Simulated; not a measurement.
# Electron bands of 2H-MoSe₂ bilayer, 2H (AA') in an electric field

2H-MoSe₂ bilayer, 2H (AA'), with a = 3.280 Å in the plane. A PBE calculation by the program (a plane-wave cutoff of 420 eV and 18 × 18 × 1 k-points). The field stands at right angles to the layer. Each panel has its zero at its own valence-band top.

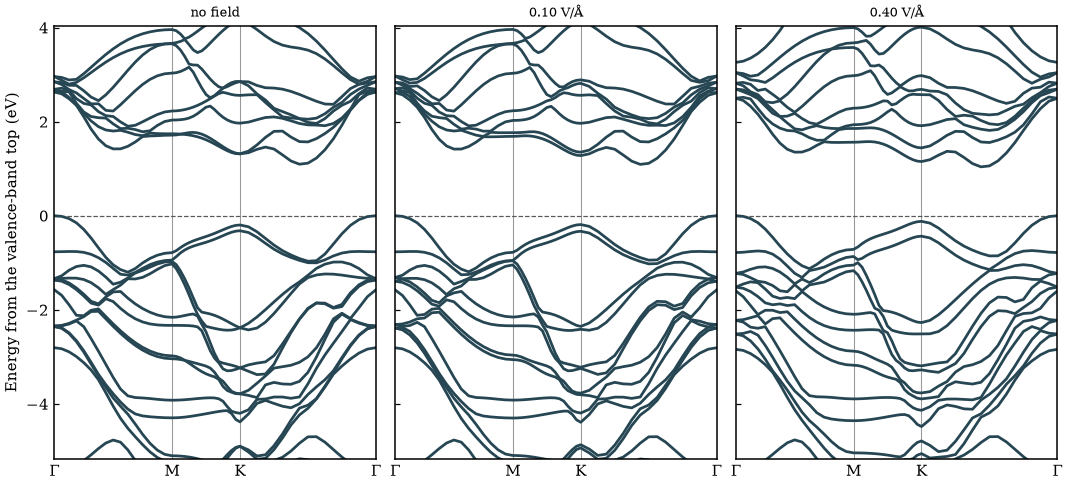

```
   field  gap on the path (eV)  smallest vertical gap (eV)  valence top                               conduction bottom
no field                  1.09                        1.51            Γ  between K and Γ (about 44 % of the way from K)
0.10 V/Å                  1.09                        1.47            Γ  between K and Γ (about 44 % of the way from K)
0.40 V/Å                  1.04                        1.27            Γ  between K and Γ (about 44 % of the way from K)
```

The gap on this path is largest with no field, 1.09 eV, and smallest with 0.40 V/Å, 1.04 eV. PBE as a rule gives too small a gap, so the measured one is probably larger. The run leaves out spin–orbit coupling, which splits some of these bands by up to a few tenths of an eV.

Measured cost of the runs behind these results (PBE-D3(BJ), MoSe2, 6 atoms, k-mesh 18×18×1, cutoff 420 eV), all on 4 threads of Arm Neoverse V1, shared host:

| run | runs | wall time |
| --- | --- | --- |
| SCF, bands and DOS | 1 | 30 s |
| SCF and bands | 2 | 32 to 33 s each |
